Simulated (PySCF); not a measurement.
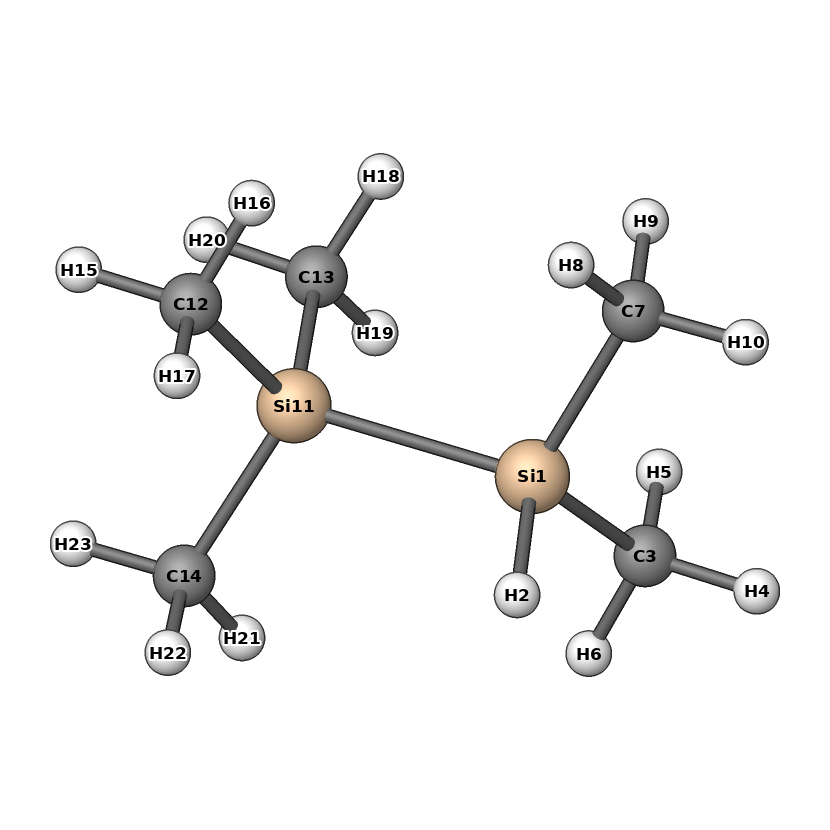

The questions are on isotropic NMR shieldings of the H atoms. The geometry was computed by an optimisation with PBE0-D3(BJ)/def2-SVP. No frequency run is at hand to confirm it as a minimum. Properties computed with GIAO B3LYP/pcSseg-1 NMR shielding, non-relativistic, gas phase (PySCF 2.14.0).

List the isotropic NMR shieldings of the H atoms.

| atom | σ (ppm) |
| --- | --- |
| H2 | 27.56 |
| H4 | 31.04 |
| H5 | 31.41 |
| H6 | 31.29 |
| H8 | 31.28 |
| H9 | 31.42 |
| H10 | 31.05 |
| H15 | 31.23 |
| H16 | 31.32 |
| H17 | 31.33 |
| H18 | 31.37 |
| H19 | 31.35 |
| H20 | 31.25 |
| H21 | 31.31 |
| H22 | 31.32 |
| H23 | 31.24 |

Cost: the B3LYP/pcSseg-1 NMR shielding run behind this (23 atoms in its input) took 34 s of wall time on 2 threads of Intel Xeon Platinum 8259CL, with a peak memory of 1.8 GiB. The host was shared, so the time is rough.
